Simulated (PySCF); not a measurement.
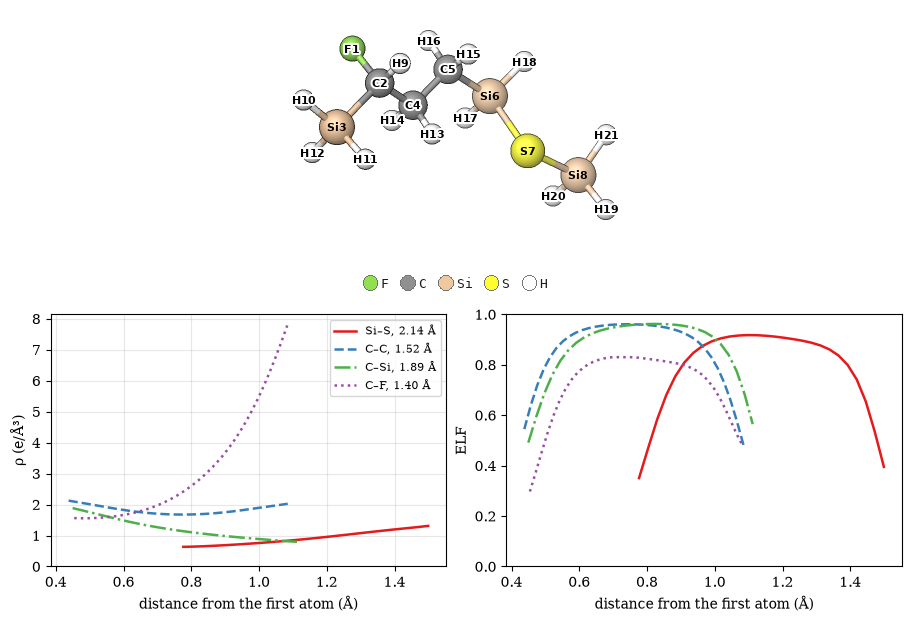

Figure 1: C₃H₁₃FSSi₃. Electron density and electron localisation function along straight lines between neighbouring atoms. The curves leave out the atomic cores. The structure is drawn too.

Geometry: GFN2-xTB.

Computed with PBE0/pcSseg-1, SCF density, gas phase, non-relativistic in PySCF.

```xyz
21

F    -2.8919   -0.4842   -1.7407
C    -2.4530    0.2914   -0.6643
Si   -3.7367    0.1021    0.7525
C    -1.0446   -0.1465   -0.2878
C    -0.0430    0.0929   -1.4168
Si    1.7167   -0.4465   -0.9763
S     2.2713    0.7255    0.7445
Si    4.3192    0.1957    1.0789
H    -2.4285    1.3172   -1.0535
H    -5.0555    0.3955    0.1968
H    -3.3688    1.0508    1.8026
H    -3.6739   -1.2759    1.2361
H    -0.7393    0.4077    0.6017
H    -1.0675   -1.2086   -0.0343
H    -0.0480    1.1552   -1.6717
H    -0.3750   -0.4452   -2.3057
H     1.7981   -1.8569   -0.6027
H     2.6605   -0.1527   -2.0521
H     4.7057    1.0618    2.1777
H     4.3791   -1.2199    1.4221
H     5.0661    0.4576   -0.1451
```

Compare the contacts.

Si–S (2.14 Å): ρ is about 0.82 e/Å³ halfway; the ELF peaks at about 0.90 between the atoms, as expected for a shared electron pair.
C–C (1.52 Å): ρ at the midpoint is about 1.7 e/Å³; the ELF peaks at about 0.95 between the atoms, as expected for a shared electron pair.
C–Si (1.89 Å): the density is about 0.94 e/Å³ at the midpoint; the ELF peaks at about 0.95 between the atoms, as expected for a shared electron pair.
C–F (1.40 Å): ρ is about 2 e/Å³ halfway, with its minimum of 1.6 e/Å³ about 0.5 Å from C; the ELF peaks at about 0.85 between the atoms; a shared but strongly polarised pair.

The PBE0/pcSseg-1 NMR shielding run behind this (21 atoms in its input) took 59 s of wall time on one thread of Arm Neoverse V2, with a peak memory of 1.1 GiB. The host was shared with other jobs.
